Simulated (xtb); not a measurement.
**Frequency calculation, with input and output: C₅H₅N₃O₃Sn (part 1 of 2)**

The run: frequency calculation of C₅H₅N₃O₃Sn (SnEt(NCO)3). Method and program: GFN1-xTB (xtb 6.7.1).

The geometry was optimised with GFN1-xTB.

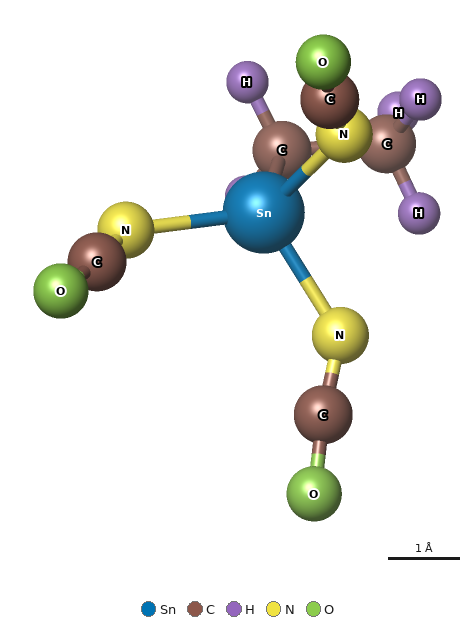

The structure as given in the input (ball-and-stick view, seen at a tilt). Sticks mark near contacts.

**Input file (mol.xyz)**
```
17
C5H5N3O3Sn
Sn    -0.18208800    -0.30904100    -0.18579100
C     -0.09617200    -0.17061200     1.97556000
C      0.64879300     1.09458100     2.30069600
H      0.41015600    -1.06565900     2.31501600
H     -1.12335500    -0.16358700     2.31841900
H      0.71203700     1.19721600     3.38693400
H      1.65909300     1.06805200     1.89727600
H      0.13302800     1.96559600     1.90133300
N      1.74332700    -0.10210700    -0.86495800
C      2.41388900    -0.70502600    -1.64552800
O      3.15667800    -1.22137000    -2.37034500
N     -0.95969200     1.46545700    -0.86281300
C     -1.83248000     1.74803800    -1.62491500
O     -2.66398400     2.13632000    -2.33314200
N     -1.14688800    -1.97003200    -0.95554100
C     -1.32147200    -2.28148000    -2.09609800
O     -1.55087900    -2.68636700    -3.15611400
```

**File xtb.inp**
```
$hess
   sccacc=10
$end
```

Command:
```bash
xtb mol.xyz --input xtb.inp --hess --gfn1 > out.txt
```

**The program's output**
```
* xtb version 6.7.1
   ID    Z sym.   atoms
    1   50 Sn     1
    2    6 C      2, 3, 10, 13, 16
    3    1 H      4-8
    4    7 N      9, 12, 15
    5    8 O      11, 14, 17

           -------------------------------------------------
          |                Calculation Setup                |
           -------------------------------------------------

          program call               : xtb mol.xyz --input xtb.inp --hess --gfn1
          coordinate file            : mol.xyz
          omp threads                :                     1

########################################################################
[WARNING] Please study the warnings concerning your input carefully
-1- prog_main_parseArguments: The use of '--gfn1' is discouraged, please use '--gfn 1' next time
########################################################################

           -------------------------------------------------
          |                 G F N 1 - x T B                 |
           -------------------------------------------------

      * Hamiltonian:
        H0-scaling (s, p, d)           1.850000    2.250000    2.000000
        zeta-weighting                 0.000000
      * Dispersion:
        s8                             2.400000
        a1                             0.630000
        a2                             5.000000
        s9                             0.000000
      * Repulsion:
        kExp                           1.500000
        rExp                           1.000000
      * Coulomb:
        alpha                          2.000000
        third order                    atomic
        anisotropic                    false
      * Halogen bond correction:
        rad-scale                      1.300000
        damping                        0.440000

          ...................................................
          :                      SETUP                      :
          :.................................................:
          :  # basis functions                  64          :
          :  # atomic orbitals                  63          :
          :  # shells                           35          :
          :  # electrons                        62          :
          :  # halogen bonds                     0          :
          :  max. iterations                   250          :
          :  Hamiltonian                  GFN1-xTB          :
          :  restarted?                      false          :
          :  GBSA solvation                  false          :
          :  PC potential                    false          :
          :  electronic temp.          300.0000000     K    :
          :  accuracy                    1.0000000          :
          :  -> integral cutoff          0.2500000E+02      :
          :  -> integral neglect         0.1000000E-07      :
          :  -> SCF convergence          0.1000000E-05 Eh   :
          :  -> wf. convergence          0.2000000E-04 e    :
          :  Broyden damping             0.4000000          :
          :  net charge                          0          :
          :  unpaired electrons                  0          :
          ...................................................

 iter      E             dE          RMSdq      gap      omega  full diag
   1    -39.6776378 -0.396776E+02  0.840E+00    3.44       0.0  T
   2    -39.9118786 -0.234241E+00  0.517E+00    3.41       1.0  T
   3    -39.9173145 -0.543590E-02  0.258E+00    3.32       1.0  T
   4    -39.9409617 -0.236472E-01  0.254E-01    3.44       1.0  T
   5    -39.9425405 -0.157878E-02  0.106E-01    3.41       1.0  T
   6    -39.9427749 -0.234414E-03  0.233E-02    3.41       1.0  T
   7    -39.9427800 -0.516626E-05  0.565E-03    3.41       4.3  T
   8    -39.9427805 -0.410705E-06  0.110E-03    3.41      22.0  T
   9    -39.9427805 -0.103183E-07  0.511E-04    3.41      47.5  T
  10    -39.9427805 -0.230872E-08  0.161E-04    3.41     150.7  T
  11    -39.9427805 -0.148496E-09  0.615E-05    3.41     394.5  T

   *** convergence criteria satisfied after 11 iterations ***

         #    Occupation            Energy/Eh            Energy/eV
      -------------------------------------------------------------
         1        2.0000           -1.0042533             -27.3271
       ...           ...                  ...                  ...
        25        2.0000           -0.5257444             -14.3062
        26        2.0000           -0.4979756             -13.5506
        27        2.0000           -0.4953401             -13.4789
        28        2.0000           -0.4854853             -13.2107
        29        2.0000           -0.4820581             -13.1175
        30        2.0000           -0.4805019             -13.0751
        31        2.0000           -0.4799002             -13.0588 (HOMO)
        32                         -0.3547124              -9.6522 (LUMO)
        33                         -0.2521667              -6.8618
        34                         -0.2362095              -6.4276
        35                         -0.2179579              -5.9309
        36                         -0.2164961              -5.8912
       ...                                ...                  ...
        63                          1.5145820              41.2139
      -------------------------------------------------------------
                  HL-Gap            0.1251878 Eh            3.4065 eV
             Fermi-level           -0.4173063 Eh          -11.3555 eV

 SCC (total)                   0 d,  0 h,  0 min,  0.039 sec
 SCC setup                      ...        0 min,  0.000 sec (  0.474%)
 Dispersion                     ...        0 min,  0.000 sec (  0.253%)
 classical contributions        ...        0 min,  0.000 sec (  0.090%)
 integral evaluation            ...        0 min,  0.008 sec ( 21.474%)
 iterations                     ...        0 min,  0.012 sec ( 29.535%)
 molecular gradient             ...        0 min,  0.018 sec ( 47.128%)
 printout                       ...        0 min,  0.000 sec (  0.994%)

         :::::::::::::::::::::::::::::::::::::::::::::::::::::
         ::                     SUMMARY                     ::
         :::::::::::::::::::::::::::::::::::::::::::::::::::::
         :: total energy             -39.453818049333 Eh    ::
         :: gradient norm              0.000083609715 Eh/a0 ::
         :: HOMO-LUMO gap              3.406534169955 eV    ::
         ::.................................................::
         :: SCC energy               -39.942780470565 Eh    ::
         :: -> electrostatic           0.167363038932 Eh    ::
         :: repulsion energy           0.497597281846 Eh    ::
         :: dispersion energy         -0.008634860614 Eh    ::
         :: halogen bond corr.         0.000000000000 Eh    ::
         :: add. restraining           0.000000000000 Eh    ::
         :: total charge               0.000000000000 e     ::
         :::::::::::::::::::::::::::::::::::::::::::::::::::::

           -------------------------------------------------
          |                Numerical Hessian                |
           -------------------------------------------------
step length          :   0.00500
SCC accuracy         :  10.00000
Hessian scale factor :   1.00000
frozen atoms in %    :   0.00000    0
RMS gradient         :   0.00008
estimated CPU  time      0.05 min

writing file <hessian>.

 projected vibrational frequencies (cm⁻¹)
eigval :       -0.00    -0.00     0.00     0.00     0.00     0.00
eigval :       -3.75     3.51    15.84    19.76    34.84    41.02
eigval :       49.96    78.29    82.05   100.10   117.55   123.95
eigval :      201.60   213.56   326.76   389.69   393.23   483.24
eigval :      516.85   520.20   521.84   574.24   578.17   583.92
eigval :      679.66   914.79   955.32  1078.46  1143.60  1195.89
eigval :     1379.21  1403.48  1415.28  1423.15  1423.84  1449.95
eigval :     1459.91  2403.39  2417.88  2478.10  3022.34  3075.84
eigval :     3088.81  3100.35  3127.50
           -------------------------------------------------
          |                Property Printout                |
           -------------------------------------------------

    * Orbital Energies and Occupations

         #    Occupation            Energy/Eh            Energy/eV
      -------------------------------------------------------------
         1        2.0000           -1.0042526             -27.3271
       ...           ...                  ...                  ...
        19        2.0000           -0.6059501             -16.4887
        20        2.0000           -0.5807451             -15.8029
        21        2.0000           -0.5712794             -15.5453
        22        2.0000           -0.5604895             -15.2517
        23        2.0000           -0.5588834             -15.2080
        24        2.0000           -0.5377557             -14.6331
        25        2.0000           -0.5257442             -14.3062
        26        2.0000           -0.4979754             -13.5506
        27        2.0000           -0.4953400             -13.4789
        28        2.0000           -0.4854853             -13.2107
        29        2.0000           -0.4820581             -13.1175
        30        2.0000           -0.4805018             -13.0751
        31        2.0000           -0.4799002             -13.0588 (HOMO)
        32                         -0.3547121              -9.6522 (LUMO)
        33                         -0.2521666              -6.8618
        34                         -0.2362094              -6.4276
        35                         -0.2179581              -5.9309
        36                         -0.2164962              -5.8912
        37                         -0.2128140              -5.7910
        38                         -0.2075457              -5.6476
        39                         -0.1872440              -5.0952
        40                         -0.1699218              -4.6238
        41                         -0.1642276              -4.4689
        42                         -0.1272621              -3.4630
       ...                                ...                  ...
        63                          1.5145820              41.2139
      -------------------------------------------------------------
                  HL-Gap            0.1251882 Eh            3.4065 eV
             Fermi-level           -0.4173062 Eh          -11.3555 eV

  Mulliken/CM5 charges         n(s)   n(p)   n(d)
     1Sn    0.58835  0.81716   1.893  1.243  0.275
     2C    -0.01143 -0.12315   1.076  2.936  0.000
     3C    -0.08420 -0.23423   1.015  3.069  0.000
     4H     0.05571  0.11240   0.944  0.000  0.000
     5H     0.05569  0.11238   0.944  0.000  0.000
     6H     0.05682  0.10817   0.943  0.000  0.000
     7H     0.05114  0.10563   0.949  0.000  0.000
     8H     0.05109  0.10554   0.949  0.000  0.000
     9N    -0.40891 -0.60081   1.543  3.865  0.000
    10C     0.56520  0.71390   0.952  2.483  0.000
    11O    -0.41440 -0.45315   1.722  4.693  0.000
    12N    -0.40872 -0.60054   1.543  3.865  0.000
    13C     0.56510  0.71380   0.952  2.483  0.000
    14O    -0.41450 -0.45325   1.722  4.693  0.000
    15N    -0.41086 -0.59700   1.557  3.854  0.000
    16C     0.56935  0.71753   0.955  2.476  0.000
    17O    -0.40544 -0.44438   1.721  4.684  0.000

Wiberg/Mayer (AO) data.
largest (>0.10) Wiberg bond orders for each atom

 ---------------------------------------------------------------------------
     #   Z sym  total        # sym  WBO       # sym  WBO       # sym  WBO
```

The xtb run behind this (17 atoms in its input) took 2.9 s of wall time on one thread of Intel Xeon at 2.7 GHz. The host was shared with other jobs, which can slow a run.
